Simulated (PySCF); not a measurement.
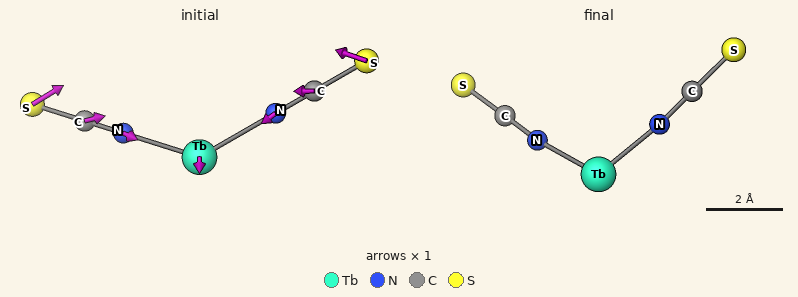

The structure of TbC$_{2}$N$_{2}$S$_{2}$ (charge +1) before (left) and after (right) a relaxation, at one scale. The purple arrows give the displacements, at their true length.

A ball-and-stick model, seen at a tilt.

Method: RKS PBE0, Tb lcecp-1-SVP with ECP54, N def2-SVP, C def2-SVP, S def2-SVP; non-relativistic Hamiltonian with scalar-relativistic core potentials; density fitting in PySCF. (symmetry kept (C2v))

Describe what moved and what it gained.

Over 15 geometry steps the energy falls by 112.2 kJ/mol. The largest force component goes from 4.6 to 0.0075 eV/Å. The largest moves after the best rigid fit, 0.99 Å, are those of S atoms. Largest moves by element: S 0.99 Å, C 0.60 Å, N 0.50 Å, Tb 0.49 Å. Near-neighbour distances that change, for instance: N–Tb 2.344 → 2.085 Å, C–S 1.610 → 1.554 Å, C–N 1.190 → 1.221 Å. Among the angles between lasting bonds that change: N–Tb–N 131.8° → 110.7°, Tb–N–C 180.0° → 173.1°.

The PySCF run behind this (7 atoms in its input) needed 82 s (wall time) on 2 threads of Intel Xeon 6975P-C (Granite Rapids). The host was shared with other jobs, which can slow a run.
